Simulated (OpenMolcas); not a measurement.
# One shape, several levels: BeH2 (SMILES [H][Be][H])

Wanted: a comparison of 6 runs (HF/pcseg-0, UHF/pcseg-0, B3LYP/pcseg-0, M06-2X/pcseg-0, UPBE/pcseg-0, ACPF/pcseg-0) of BeH2. 

Program for the calculation: OpenMolcas 26.06.

### 1 Starting point

The species is BeH2 (3 atoms), meant as a singlet with charge 0. As SMILES, `[H][Be][H]`. The Be1–H2 distance was set to 3.199 Å, away from the relaxed value. At this shape a bond of the SMILES string is far longer than usual.

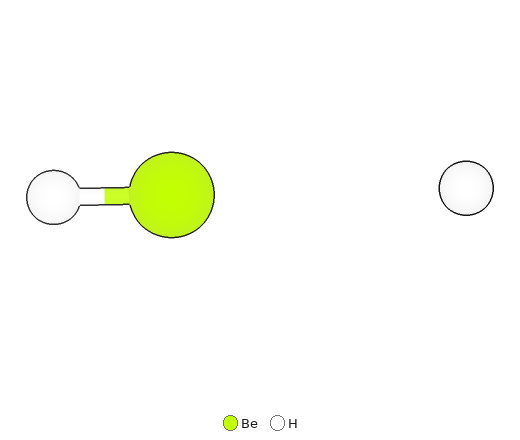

The structure, seen from a chosen angle (beryllium green, hydrogen white).

### 2 The energy at HF/pcseg-0 (run 1)

test.input reads:

```
* BeH2 Hartree-Fock
>>> EXPORT MOLCAS_PRINT=2

&GATEWAY
 BasLib=$CurrDir
 Coord
 3
 angstrom
 Be       0.025171       0.032956      -1.918801
 H       -0.018180      -0.022770       1.279120
 H        0.045041       0.056686      -3.197871
 Basis=pcseg-0
 Group=NoSym

&SEWARD

&SCF
 Thresholds=1e-10 1e-07 1e-07 1e-05
 PrOrbitals=1 1
```

The basis set pcseg-0 is read from a file made from the Basis Set Exchange's data (not shown).

The run is started by

```console
$ export MOLCAS_MEM=1860
$ pymolcas test.input > test.log
```

The log of the run:

```text
--- Start Module: gateway ---
[...]
--- Stop Module: gateway /rc=_RC_ALL_IS_WELL_ ---
--- Start Module: seward ---
[...]
      Basis functions           10
--- Stop Module: seward /rc=_RC_ALL_IS_WELL_ ---
--- Start Module: scf ---
[...]
       Convergence after  11 Iterations
[...]
::    Total SCF energy                                -15.5293213632
[...]
      Total spin, S                                     0.0000000000
[...]
      Total electronic charge=    6.000000
      Total            charge=   -0.000000
[...]
      Dipole Moment (debye):
      Origin of the operator (angstrom)=    0.0230    0.0300   -1.7434
                   X=  4.6198E-02               Y=  6.2014E-02               Z= -3.6788E+00           Total=  3.6796E+00
      Quadrupole Moment (debye*angstrom):
[...]
--- Stop Module: scf /rc=_RC_ALL_IS_WELL_ ---
[...]
```

Wall time 1.9 s (1 thread of Intel Xeon Platinum 8259CL at 2.50GHz (Skylake/Cascade Lake), shared host); peak memory 0.37 GiB.

### 3 A single-point energy at UHF/pcseg-0 (run 2)

test.input reads:

```
&GATEWAY
 BasLib
 $CurrDir
 Coord
 3
 angstrom
 Be       0.025171       0.032956      -1.918801
 H       -0.018180      -0.022770       1.279120
 H        0.045041       0.056686      -3.197871
 Basis
 pcseg-0
 Group
 NoSym

&SEWARD

&SCF
 UHF
 Thresholds
 1e-10 1e-07 1e-07 1e-05
 Scramble
 0.25
 PrOrbitals
 1 1
```

The basis set pcseg-0 is read from a file made from the Basis Set Exchange's data (not shown).

The run is started by

```console
$ export MOLCAS_MEM=1860
$ pymolcas test.input > test.log
```

The log of the run:

```text
--- Start Module: gateway ---
[...]
--- Stop Module: gateway /rc=_RC_ALL_IS_WELL_ ---
--- Start Module: seward ---
[...]
      Basis functions           10
--- Stop Module: seward /rc=_RC_ALL_IS_WELL_ ---
--- Start Module: scf ---
[...]
       Convergence after  19 Iterations
[...]
::    Total SCF energy                                -15.5943812038
[...]
      Total spin, S                                     0.5825718240
[...]
      Total electronic charge=    6.000000
      Total            charge=   -0.000000
[...]
      Dipole Moment (debye):
      Origin of the operator (angstrom)=    0.0230    0.0300   -1.7434
                   X= -1.4890E-03               Y= -1.2181E-03               Z=  3.8139E-02           Total=  3.8187E-02
      Quadrupole Moment (debye*angstrom):
[...]
--- Stop Module: scf /rc=_RC_ALL_IS_WELL_ ---
[...]
```

Run time: 2.2 s. Hardware: 1 thread of Intel Xeon Platinum 8259CL at 2.50GHz (Skylake/Cascade Lake), shared host; peak memory 0.37 GiB.

Runs 3 to 4 aren't shown in full; the table further down has their settings and results.

### 4 The energy at UPBE/pcseg-0 (run 5)

test.inp reads:

```
>>> EXPORT MOLCAS_PRINT=2

&gateway
 baslib = $CurrDir
 coord
 3
 angstrom
 Be       0.025171       0.032956      -1.918801
 H       -0.018180      -0.022770       1.279120
 H        0.045041       0.056686      -3.197871
 basis = pcseg-0
 group = NoSym

&seward
 gridinput
 Grid=UltraFine
 End of Grid

&scf
 uhf
 ksdft = PBE
 thresholds = 1e-10 1e-07 1e-07 1e-05
 scramble = 0.25
 prorbitals = 1 1
```

The basis set pcseg-0 is read from a file made from the Basis Set Exchange's data (not shown).

The run is started by

```console
$ export MOLCAS_MEM=1860
$ pymolcas test.inp > test.log
```

The log of the run:

```text
--- Start Module: gateway ---
[...]
--- Stop Module: gateway /rc=_RC_ALL_IS_WELL_ ---
--- Start Module: seward ---
[...]
      Basis functions           10
--- Stop Module: seward /rc=_RC_ALL_IS_WELL_ ---
--- Start Module: scf ---
[...]
       Convergence after  32 Iterations
[...]
::    Total KS-DFT energy                             -15.6709145437
[...]
      Total spin, S                                     0.4773883495
[...]
      Total electronic charge=    6.000000
      Total            charge=   -0.000000
[...]
      Dipole Moment (debye):
      Origin of the operator (angstrom)=    0.0230    0.0300   -1.7434
                   X=  1.3911E-02               Y=  1.8567E-02               Z= -1.0968E+00           Total=  1.0970E+00
      Quadrupole Moment (debye*angstrom):
[...]
--- Stop Module: scf /rc=_RC_ALL_IS_WELL_ ---
[...]
```

Run time: 9 s. Hardware: 1 thread of Intel Xeon Platinum 8259CL at 2.50GHz (Skylake/Cascade Lake), shared host; peak memory 0.37 GiB.

### 5 The energy at ACPF/pcseg-0 (run 6)

test.inp reads:

```
* BeH2 ACPF
>>> EXPORT MOLCAS_PRINT=2

&GATEWAY
 BasLib
 $CurrDir
 Coord
 3
 angstrom
 Be       0.025171       0.032956      -1.918801
 H       -0.018180      -0.022770       1.279120
 H        0.045041       0.056686      -3.197871
 Basis
 pcseg-0
 Group
 NoSym

&SEWARD

&SCF
 Thresholds
 1e-10 1e-07 1e-07 1e-05
 PrOrbitals
 1 1

&MOTRA
 Frozen
 0

&GUGA
 Electrons
 6
 Spin
 1
 Inactive
 3
 Active
 0
 CIAll
 1

&CPF
 ACPF
```

The basis set pcseg-0 is read from a file made from the Basis Set Exchange's data (not shown).

The run is started by

```console
$ export MOLCAS_MEM=1860
$ pymolcas test.inp > test.log
```

The log of the run:

```text
--- Start Module: gateway ---
[...]
--- Stop Module: gateway /rc=_RC_ALL_IS_WELL_ ---
[...]
      Basis functions           10
[...]
       Convergence after  11 Iterations
[...]
::    Total SCF energy                                -15.5293213632
[...]
      Total spin, S                                     0.0000000000
[...]
      *** WARNING: Default frozen orbitals is overwritten by user input.
      *** Default values:   1
[...]
--- Start Module: guga ---
[...]
--- Stop Module: guga /rc=_RC_ALL_IS_WELL_ ---
--- Start Module: cpf ---
[...]
      Active orbitals                            0       0
[...]
      Spin quantum number                      0.0
[...]
     FINAL ACPF ENERGY         -15.64254575
     FINAL CORRELATION ENERGY   -0.11322438  REFERENCE ENERGY     -15.52932136
[...]
      Title:  ACPF natural orbitals
[...]
      Total electronic charge=    6.000000
      Total            charge=    0.000000
[...]
      Dipole Moment (debye):
      Origin of the operator (angstrom)=    0.0230    0.0300   -1.7434
                   X= -1.7730E-02               Y= -2.3468E-02               Z=  1.3777E+00           Total=  1.3780E+00
      Quadrupole Moment (debye*angstrom):
[...]
--- Stop Module: cpf /rc=_RC_ALL_IS_WELL_ ---
[...]
```

It took 2.1 s on 1 thread of Intel Xeon Platinum 8259CL at 2.50GHz (Skylake/Cascade Lake), shared host; peak memory 0.37 GiB.

### 6 The series

```tsv
run	level	scramble	integration grid	energy (Eh)	dipole moment (D) of the reference	HOMO energy (eV)	LUMO energy (eV)	wall time
1	HF/pcseg-0	–	–	-15.529321	3.68	-7.69	-0.35	1.9 s
2	UHF/pcseg-0	0.25	–	-15.594381	0.04	-8.37	1.64	2.2 s
3	B3LYP/pcseg-0	–	UltraFine	-15.709391	2.75	-5.95	-3.26	4.2 s
4	M06-2X/pcseg-0	–	UltraFine	-15.681924	2.82	-6.73	-2.13	4.5 s
5	UPBE/pcseg-0	0.25	UltraFine	-15.670915	1.10	-5.09	-2.69	9 s
6	ACPF/pcseg-0	–	–	-15.642546	3.68	-7.69	-0.35	2.1 s
```

### 7 Summary of results

```
                                    quantity         value
                         run 6: total energy  -15.64255 Eh
   run 6: dipole moment (mean-field density)        3.68 D
  run 6: HOMO energy (Hartree–Fock orbitals)      -7.69 eV
  run 6: LUMO energy (Hartree–Fock orbitals)      -0.35 eV
run 6: HOMO–LUMO gap (Hartree–Fock orbitals)       7.35 eV
                   run 6: correlation energy    -113.2 mEh
```

Over runs 1, 2, 3, 4, 5 the dipole moment (its size) runs from 0.04 D (UHF/pcseg-0) to 3.68 D (HF/pcseg-0). The two dipoles point in opposite directions. Over runs 1, 2, 3, 4, 5 the HOMO–LUMO gap runs from 2.39 eV (UPBE/pcseg-0) to 10.01 eV (UHF/pcseg-0). Totals of different functionals can't be ranked against each other. In runs 1, 3, 4, 6 a closed-shell determinant meets a far-stretched bond, which it describes badly. Spin contamination of the reference: run 2 ⟨S²⟩ = 0.92, run 5 ⟨S²⟩ = 0.71. Where it is this large, the reference is a mixture of spin states, and values that rest on it are in doubt. All runs together took 24 s, the longest 9 s.
